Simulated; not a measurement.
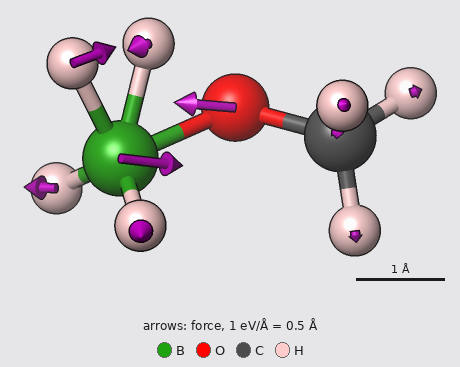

Starting geometry of CH$_{7}$BO with the computed forces as purple arrows. The picture is a ball-and-stick view, seen face on.

The reaction that was planned forms B1–H7, O2–H6 and breaks B1–O2, H6–H7 (atoms numbered from 1 in input order).

Level of theory: RKS PBE0-D4/def2-SVP. Set-up: held fixed: the distance between atoms 1 (B) and 7 (H), the distance between atoms 2 (O) and 6 (H), the distance between atoms 1 (B) and 2 (O), the distance between atoms 6 (H) and 7 (H), counting from 1; force threshold 0.04 eV/Å; at most 150 steps.

Q: Is this structure relaxed? If not, where do the atoms go?

A: It isn't relaxed: the largest force vector, on the B atom, is 1.76 eV/Å. The final displacements follow the starting forces only in part (cosine between the two patterns 0.36). After 3 geometry steps the energy has fallen by 8.72 kJ/mol. The largest force component left free by the constraints goes from 0.67 to 0.016 eV/Å. An H atom moves most after the best rigid fit: 0.11 Å. Largest moves by element: H 0.11 Å, B 0.05 Å, O 0.04 Å, C 0.01 Å. Among the contacts that change: B–H 1.354 → 1.400 Å, B–H 1.177 → 1.207 Å, C–H 1.095 → 1.104 Å, C–O 1.398 → 1.405 Å. Among the angles between lasting bonds that change: H–B–H 108.0° → 102.5°, H–B–H 122.8° → 118.4°, H–B–H 105.7° → 101.4°.

Cost: the PBE0-D4/def2-SVP run behind this (10 atoms in its input) took 4.2 s of wall time on 2 threads of AMD EPYC 9R45. Command: `dft run in.yaml --threads 2 --pin off --events-out ev --progress --plain --max-ram 4352MiB`. The host was shared, so the time is rough. The program was a development build.
